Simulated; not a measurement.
# Geometry relaxation of TiO2 (part 1 of 2)

System: TiO2 (Fm-3m, 3 atoms in the cell).
Method: DFT PBE+U, scalar-relativistic, plane waves, PAW, Ueff = 3 eV on Ti d, no spin polarisation.

The structure was built on a prototype by a generator; it need not be a known phase. It belongs to a series of runs on one base structure; here: Ce -> Ti on all its sites, cell and atoms relaxed. Figures and captions count atoms from 1; the log counts them from 0 in places.

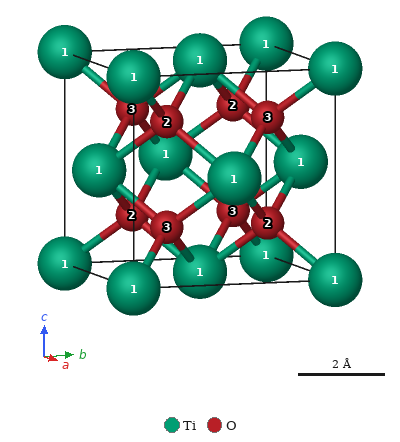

Figure 1. The input geometry (ball-and-stick view of the cell 4 times as large as that of the calculation, set on its symmetry axes, seen slightly off an axis; atoms are numbered from 1 in the order of the input).

Input:
```yaml
crystal:
  lattice:
    - [0.0, 2.4981376719, 2.4981376719]
    - [2.4981376719, 0.0, 2.4981376719]
    - [2.4981376719, 2.4981376719, 0.0]
  atoms:
    - { symbol: Ti, position: [0.0, 0.0, 0.0] }
    - { symbol: O, position: [0.25, 0.25, 0.25] }
    - { symbol: O, position: [0.75, 0.75, 0.75] }
basis:
  ecutwfc: 420
kpoints:
  mp_grid: { grid: [8, 8, 8] }
hamiltonian:
  xc: pbe
  hubbard: { sites: [{ species: Ti, l: d, u_eff: 3.0 }] }
scf:
  occupations: { method: gaussian, width: 0.1 }
output:
  forces: true
  stress: true
  eigenvalues: true
relax:
  adjacent_minimum: "off"
  f_tol: 0.05
  max_steps: 50
  cell: { stress_tol: 0.5 }
```

Machine: 8 threads of Arm Neoverse V1, 24 GiB of memory available, shared host.

Launch command:
```bash
dft run input.yaml --threads 8 --pin off --max-ram 14336MiB --backend cpu --events-out ev --progress --plain --runs-dir out
```

Log:
```
Ti: projections on atomic orbitals take those of the free atom [Ne] 3s2 3p6 3d2 4s2, of charge +0.00 (hamiltonian.pseudopotentials.projection_atoms); the dataset's partial waves leave at most 4.1e-7 of an orbital's norm unspanned inside its sphere
O: projections on atomic orbitals take those of the free atom [He] 2s2 2p4, of charge +0.00 (hamiltonian.pseudopotentials.projection_atoms); the dataset's partial waves leave at most 1.9e-8 of an orbital's norm unspanned inside its sphere
Engine: dft, aarch64-unknown-linux-gnu
Pseudopotentials: kind: paw
Pseudopotential: Ti, paw, valence charge 12, recommended cutoff 420 eV (normal), Ti.paw
Pseudopotential: O, paw, valence charge 6, recommended cutoff 420 eV (normal), O.paw
Functional definition: PBE
  parameter kappa = 0.804
  parameter beta = 0.06672455060314922
  exchange = pbe_x(kappa = kappa, mu = beta*pi^2/3)
  correlation = pbe_c(beta = beta)
Crystal: 3 atoms, lattice volume = 31.180 Å³
Basis set: ecut = 420 eV, 609 PW (Γ), exchange–correlation on 48×48×48 points (8 copies of the dense FFT grid, shifted against one another)
Bands: 16, of which v1, the nominal top of the filled ones, is band 12 counted from 1 (11 counted from 0)
Symmetry: 48 space group operations
Space group: Fm-3m (ITA 225), of the structure as read, at distance tolerance 3.1e-5 Å
k-points: 29 of 512
Non-local potential: Ti, projectors of the file, l = 0: 3, l = 1: 2, l = 2: 3, l = 3: 1
Non-local potential: O, projectors of the file, l = 0: 2, l = 1: 2, l = 2: 1
PAW form: soft (Blöchl's): semilocal exchange-correlation on the pseudo side does not see the compensation charge
PAW one-centre angular grid: Ti, 590 points (default); XC on 64 Gauss nodes
PAW one-centre angular grid: O, 110 points (default); XC on 64 Gauss nodes
Initial density: superposition of atomic densities (chi_scale 0.1, normalization cell, long waves kept (reshape's long-wave potential 0.00 eV rms))
Initial wavefunctions: pseudopotential atomic-orbital guess
Functional: x = pbe(κ = 0.804, μ = 0.2195149727645171), c = pbe(β = 0.06672455060314922)
SCF iter   1: F=—  HF=-3635.370750 eV  |F-HF|=—  |Δ(HF+E_count)|=         —  Δρ=8.22e-2  dr2=2.46e0  ethr=3.10e-3  ⟨swp⟩=4.8  Hψ=2191  notcnv=0
preconditioner: auto → none  [insulator: Δε(μ)=2.321 eV  Ē_g=9.946 eV  σ=0.100 eV  W_gap=1.00  n_scr=14 (ndim 8)  ℏωp=26.6 eV  f_vac=0.000  D(μ)=0.00/eV (n_scr^D=0)  ε∞_Penn≈8.2]
SCF iter   2: F=—  HF=-3636.511363 eV  |F-HF|=—  |Δ(HF+E_count)|=    1.14e0  Δρ=2.06e-1  dr2=1.42e1  ethr=3.10e-3  ⟨swp⟩=2.9  Hψ=1178  notcnv=0  recentre
SCF iter   3: F=—  HF=-3635.237060 eV  |F-HF|=—  |Δ(HF+E_count)|=    1.27e0  Δρ=4.94e-2  dr2=8.70e-1  ethr=3.10e-3  ⟨swp⟩=3.1  Hψ=1275  notcnv=0
SCF iter   4: F=—  HF=-3635.224379 eV  |F-HF|=—  |Δ(HF+E_count)|=   1.27e-2  Δρ=1.62e-2  dr2=4.24e-2  ethr=3.10e-3  ⟨swp⟩=2.0  Hψ=765  notcnv=0
SCF iter   5: F=—  HF=-3635.274086 eV  |F-HF|=—  |Δ(HF+E_count)|=   4.97e-2  Δρ=1.33e-2  dr2=6.76e-2  ethr=1.77e-4  ⟨swp⟩=2.8  Hψ=926  notcnv=0
SCF iter   6: F=—  HF=-3635.264930 eV  |F-HF|=—  |Δ(HF+E_count)|=   9.16e-3  Δρ=4.95e-3  dr2=9.67e-3  ethr=1.77e-4  ⟨swp⟩=2.0  Hψ=704  notcnv=0
SCF iter   7: F=—  HF=-3635.263399 eV  |F-HF|=—  |Δ(HF+E_count)|=   1.53e-3  Δρ=6.20e-4  dr2=1.40e-4  ethr=4.03e-5  ⟨swp⟩=2.0  Hψ=700  notcnv=0
SCF iter   8: F=—  HF=-3635.263405 eV  |F-HF|=—  |Δ(HF+E_count)|=   5.39e-6  Δρ=5.15e-4  dr2=1.02e-4  ethr=5.84e-7  ⟨swp⟩=1.3  Hψ=489  notcnv=0
SCF iter   9: F=—  HF=-3635.263390 eV  |F-HF|=—  |Δ(HF+E_count)|=   1.45e-5  Δρ=1.99e-4  dr2=1.54e-5  ethr=4.24e-7  ⟨swp⟩=1.9  Hψ=493  notcnv=0
SCF iter  10: F=—  HF=-3635.263389 eV  |F-HF|=—  |Δ(HF+E_count)|=   1.14e-6  Δρ=4.41e-6  dr2=8.02e-9  ethr=4.17e-10  ⟨swp⟩=3.8  Hψ=1828  notcnv=0
SCF iter  11: F=-3635.263389 eV  HF=-3635.263389 eV  |F-HF|=8.24e-10  |Δ(HF+E_count)|=  5.35e-10  Δρ=1.66e-6  dr2=8.66e-10  ethr=3.34e-11  ⟨swp⟩=2.0  Hψ=1280  notcnv=0
SCF 1 converged in 11 iterations: F = -3635.263389 eV  dr2 = 8.66e-10
  greatest PAW one-centre occupation: 0.999 electrons in one spin orbital (limit 2), on the Ti atom at site 0 (counted from 0), in its partial waves of l = 0
relax step   1: F+E_penalty+E_count = -3635.26338914 eV  Δ(F+E_penalty+E_count) = +0.000e0 eV  max|allowed force component| = 2.467e-17 eV/Å  Δτ_max = 0.0000 Å  P = -17.893 GPa  Ω = 31.180 Å³  (11 SCF iters, dr2 threshold 1.00e-7 eV, accepted)
Crystal: 3 atoms, lattice volume = 29.049 Å³
Basis set: ecut = 420 eV, 537 PW (Γ), exchange–correlation on 48×48×48 points (8 copies of the dense FFT grid, shifted against one another)
Initial density: handed on by an earlier stage of this run
Initial wavefunctions: those handed on with the density
iter 1 solved again at ethr=3.08e-4 eV; its pass at ethr=3.10e-3 eV (dr2=7.39e-2 eV) is discarded
SCF iter   1: F=—  HF=-3635.436885 eV  |F-HF|=—  |Δ(HF+E_count)|=         —  Δρ=1.67e-2  dr2=7.73e-2  ethr=3.08e-4  ⟨swp⟩=1.0  Hψ=2913  notcnv=0
preconditioner: auto → none  [insulator: Δε(μ)=1.942 eV  Ē_g=9.917 eV  σ=0.100 eV  W_gap=1.00  n_scr=14 (ndim 8)  ℏωp=27.6 eV  f_vac=0.020  D(μ)=0.00/eV (n_scr^D=0)  ε∞_Penn≈8.7]
SCF iter   2: F=—  HF=-3635.457768 eV  |F-HF|=—  |Δ(HF+E_count)|=   2.09e-2  Δρ=2.68e-2  dr2=2.18e-1  ethr=3.08e-4  ⟨swp⟩=2.0  Hψ=814  notcnv=0  recentre
SCF iter   3: F=—  HF=-3635.424085 eV  |F-HF|=—  |Δ(HF+E_count)|=   3.37e-2  Δρ=3.94e-3  dr2=4.54e-3  ethr=3.08e-4  ⟨swp⟩=2.0  Hψ=806  notcnv=0
SCF iter   4: F=—  HF=-3635.423933 eV  |F-HF|=—  |Δ(HF+E_count)|=   1.53e-4  Δρ=9.07e-4  dr2=1.40e-4  ethr=1.89e-5  ⟨swp⟩=2.2  Hψ=739  notcnv=0
SCF iter   5: F=—  HF=-3635.424015 eV  |F-HF|=—  |Δ(HF+E_count)|=   8.23e-5  Δρ=7.29e-5  dr2=1.26e-6  ethr=5.83e-7  ⟨swp⟩=2.2  Hψ=638  notcnv=0
SCF iter   6: F=-3635.424015 eV  HF=-3635.424015 eV  |F-HF|=4.77e-8  |Δ(HF+E_count)|=   1.72e-7  Δρ=1.97e-5  dr2=6.95e-8  ethr=1.25e-9  ⟨swp⟩=5.3  Hψ=2058  notcnv=0
SCF 2 converged in 6 iterations: F = -3635.424015 eV  dr2 = 6.95e-8
relax step   2: F+E_penalty+E_count = -3635.42401526 eV  Δ(F+E_penalty+E_count) = -1.606e-1 eV  max|allowed force component| = 5.551e-17 eV/Å  Δτ_max = 0.0000 Å  P = -3.777 GPa  Ω = 29.049 Å³  energy of the carried Pulay correction = +1.072e-2 eV  (6 SCF iters, dr2 threshold 3.00e-7 eV, accepted)
Crystal: 3 atoms, lattice volume = 28.527 Å³
iter 1 solved again at ethr=2.20e-5 eV; its pass at ethr=3.10e-3 eV (dr2=5.27e-3 eV) is discarded
SCF iter   1: F=—  HF=-3635.433045 eV  |F-HF|=—  |Δ(HF+E_count)|=         —  Δρ=4.56e-3  dr2=5.58e-3  ethr=2.20e-5  ⟨swp⟩=1.0  Hψ=2897  notcnv=0
preconditioner: auto → none  [insulator: Δε(μ)=1.807 eV  Ē_g=9.956 eV  σ=0.100 eV  W_gap=1.00  n_scr=14 (ndim 8)  ℏωp=27.8 eV  f_vac=0.027  D(μ)=0.00/eV (n_scr^D=0)  ε∞_Penn≈8.8]
SCF iter   2: F=—  HF=-3635.434383 eV  |F-HF|=—  |Δ(HF+E_count)|=   1.34e-3  Δρ=6.87e-3  dr2=1.38e-2  ethr=2.20e-5  ⟨swp⟩=2.0  Hψ=812  notcnv=0  recentre
SCF iter   3: F=—  HF=-3635.432112 eV  |F-HF|=—  |Δ(HF+E_count)|=   2.27e-3  Δρ=1.02e-3  dr2=2.93e-4  ethr=2.20e-5  ⟨swp⟩=2.1  Hψ=721  notcnv=0
SCF iter   4: F=—  HF=-3635.432107 eV  |F-HF|=—  |Δ(HF+E_count)|=   4.42e-6  Δρ=2.14e-4  dr2=6.49e-6  ethr=1.22e-6  ⟨swp⟩=2.0  Hψ=691  notcnv=0
SCF iter   5: F=—  HF=-3635.432113 eV  |F-HF|=—  |Δ(HF+E_count)|=   5.68e-6  Δρ=3.81e-5  dr2=3.07e-7  ethr=1.25e-9  ⟨swp⟩=3.5  Hψ=2039  notcnv=0
SCF iter   6: F=-3635.432113 eV  HF=-3635.432113 eV  |F-HF|=5.35e-9  |Δ(HF+E_count)|=   1.04e-7  Δρ=4.34e-6  dr2=2.01e-9  ethr=1.25e-9  ⟨swp⟩=5.0  Hψ=1892  notcnv=0
SCF 3 converged in 6 iterations: F = -3635.432113 eV  dr2 = 2.01e-9
relax step   3: F+E_penalty+E_count = -3635.43211269 eV  Δ(F+E_penalty+E_count) = -8.097e-3 eV  max|allowed force component| = 5.860e-17 eV/Å  Δτ_max = 0.0000 Å  P = +0.553 GPa  Ω = 28.527 Å³  energy of the carried Pulay correction = +1.346e-2 eV  (6 SCF iters, dr2 threshold 3.00e-7 eV, accepted)
Crystal: 3 atoms, lattice volume = 28.592 Å³
iter 1 solved again at ethr=4.20e-7 eV; its pass at ethr=3.10e-3 eV (dr2=1.01e-4 eV) is discarded
SCF iter   1: F=—  HF=-3635.431892 eV  |F-HF|=—  |Δ(HF+E_count)|=         —  Δρ=5.80e-4  dr2=9.01e-5  ethr=4.20e-7  ⟨swp⟩=1.4  Hψ=2488  notcnv=0
preconditioner: auto → none  [insulator: Δε(μ)=1.743 eV  Ē_g=9.901 eV  σ=0.100 eV  W_gap=1.00  n_scr=14 (ndim 8)  ℏωp=27.8 eV  f_vac=0.030  D(μ)=0.00/eV (n_scr^D=0)  ε∞_Penn≈8.9]
SCF iter   2: F=—  HF=-3635.431912 eV  |F-HF|=—  |Δ(HF+E_count)|=   2.07e-5  Δρ=8.62e-4  dr2=2.19e-4  ethr=3.76e-7  ⟨swp⟩=2.0  Hψ=696  notcnv=0  recentre
SCF iter   3: F=—  HF=-3635.431876 eV  |F-HF|=—  |Δ(HF+E_count)|=   3.63e-5  Δρ=1.30e-4  dr2=4.78e-6  ethr=3.76e-7  ⟨swp⟩=2.1  Hψ=665  notcnv=0
SCF iter   4: F=-3635.431876 eV  HF=-3635.431876 eV  |F-HF|=3.89e-8  |Δ(HF+E_count)|=   9.46e-8  Δρ=2.73e-5  dr2=9.77e-8  ethr=1.25e-9  ⟨swp⟩=3.2  Hψ=1892  notcnv=0
SCF 4 converged in 4 iterations: F = -3635.431876 eV  dr2 = 9.77e-8
relax step   4: F+E_penalty+E_count = -3635.43187587 eV  Δ(F+E_penalty+E_count) = +2.368e-4 eV  max|allowed force component| = 3.701e-17 eV/Å  Δτ_max = 0.0000 Å  P = -0.016 GPa  Ω = 28.592 Å³  energy of the carried Pulay correction = +1.311e-2 eV  (4 SCF iters, dr2 threshold 3.00e-7 eV, accepted)
Initial wavefunctions: pseudopotential atomic-orbital guess (no wavefunctions were taken with the density)
iter 1 solved again at ethr=7.75e-8 eV; its pass at ethr=3.10e-3 eV (dr2=1.86e-5 eV) is discarded
SCF iter   1: F=—  HF=-3635.423484 eV  |F-HF|=—  |Δ(HF+E_count)|=         —  Δρ=6.79e-4  dr2=1.88e-5  ethr=7.75e-8  ⟨swp⟩=2.1  Hψ=3363  notcnv=0
preconditioner: auto → none  [insulator: Δε(μ)=1.747 eV  Ē_g=9.905 eV  σ=0.100 eV  W_gap=1.00  n_scr=14 (ndim 8)  ℏωp=27.8 eV  f_vac=0.030  D(μ)=0.00/eV (n_scr^D=0)  ε∞_Penn≈8.9]
SCF iter   2: F=—  HF=-3635.423507 eV  |F-HF|=—  |Δ(HF+E_count)|=   2.25e-5  Δρ=3.84e-4  dr2=2.20e-5  ethr=7.75e-8  ⟨swp⟩=2.0  Hψ=696  notcnv=0
SCF iter   3: F=—  HF=-3635.423513 eV  |F-HF|=—  |Δ(HF+E_count)|=   5.92e-6  Δρ=3.40e-4  dr2=2.40e-5  ethr=7.75e-8  ⟨swp⟩=2.2  Hψ=734  notcnv=0
SCF iter   4: F=—  HF=-3635.423508 eV  |F-HF|=—  |Δ(HF+E_count)|=   4.43e-6  Δρ=3.95e-5  dr2=1.10e-7  ethr=7.75e-8  ⟨swp⟩=2.7  Hψ=711  notcnv=0
SCF iter   5: F=—  HF=-3635.423513 eV  |F-HF|=—  |Δ(HF+E_count)|=   4.55e-6  Δρ=7.26e-6  dr2=4.46e-9  ethr=4.57e-10  ⟨swp⟩=2.0  Hψ=773  notcnv=0
SCF iter   6: F=-3635.423513 eV  HF=-3635.423513 eV  |F-HF|=1.25e-9  |Δ(HF+E_count)|=   5.25e-9  Δρ=2.36e-6  dr2=1.20e-9  ethr=1.25e-11  ⟨swp⟩=4.0  Hψ=1405  notcnv=0
SCF 5 converged in 6 iterations: F = -3635.423513 eV  dr2 = 1.20e-9
relax step   5: F+E_penalty+E_count = -3635.42351283 eV  Δ(F+E_penalty+E_count) = +8.363e-3 eV  max|allowed force component| = 5.860e-17 eV/Å  Δτ_max = 0.0000 Å  P = -0.596 GPa  Ω = 28.592 Å³  stress off target by 5.96e-1 GPa  SCF on the basis re-selected at this cell (its energy is not comparable with the rows above)  (6 SCF iters)
basis re-selected at this cell: Δ(F+E_penalty+E_count) = +8.363e-3 eV, ΔP = -0.580 GPa vs the last step (what re-selecting the basis moved, of the pressure what is left beyond the Pulay correction that the steps carried, after the strain that the cell walked since its last selection, with what the two solves' SCF thresholds leave and, on support functions, any second-order correction that the steps lacked; it is no measure of the basis error at this ecutwfc). This SCF's stress stands 5.96e-1 GPa from its target on what of the cell is left free (relax.cell.stress_tol is 5.00e-1 GPa) and its largest allowed force component is 5.86e-17 eV/Å (relax.f_tol is 5.00e-2 eV/Å): not within both, so this SCF does not close the relaxation
Crystal: 3 atoms, lattice volume = 28.524 Å³
iter 1 solved again at ethr=4.65e-7 eV; its pass at ethr=3.10e-3 eV (dr2=1.12e-4 eV) is discarded
SCF iter   1: F=—  HF=-3635.424012 eV  |F-HF|=—  |Δ(HF+E_count)|=         —  Δρ=6.12e-4  dr2=9.95e-5  ethr=4.65e-7  ⟨swp⟩=1.3  Hψ=2506  notcnv=0
preconditioner: auto → none  [insulator: Δε(μ)=1.758 eV  Ē_g=9.928 eV  σ=0.100 eV  W_gap=1.00  n_scr=14 (ndim 8)  ℏωp=27.8 eV  f_vac=0.030  D(μ)=0.00/eV (n_scr^D=0)  ε∞_Penn≈8.8]
SCF iter   2: F=—  HF=-3635.424034 eV  |F-HF|=—  |Δ(HF+E_count)|=   2.25e-5  Δρ=9.04e-4  dr2=2.40e-4  ethr=4.14e-7  ⟨swp⟩=2.0  Hψ=696  notcnv=0  recentre
SCF iter   3: F=—  HF=-3635.423995 eV  |F-HF|=—  |Δ(HF+E_count)|=   3.97e-5  Δρ=1.39e-4  dr2=5.42e-6  ethr=4.14e-7  ⟨swp⟩=2.1  Hψ=665  notcnv=0
SCF iter   4: F=-3635.423995 eV  HF=-3635.423994 eV  |F-HF|=5.21e-8  |Δ(HF+E_count)|=   7.15e-8  Δρ=2.99e-5  dr2=1.20e-7  ethr=1.25e-9  ⟨swp⟩=3.2  Hψ=1875  notcnv=0
SCF 6 converged in 4 iterations: F = -3635.423995 eV  dr2 = 1.20e-7
```

Time and hardware: the PBE+U cell relaxation behind this (3 atoms in its input) took 2.4 s of wall time on 8 threads of Arm Neoverse V1. The machine was shared, and the program was a development build.
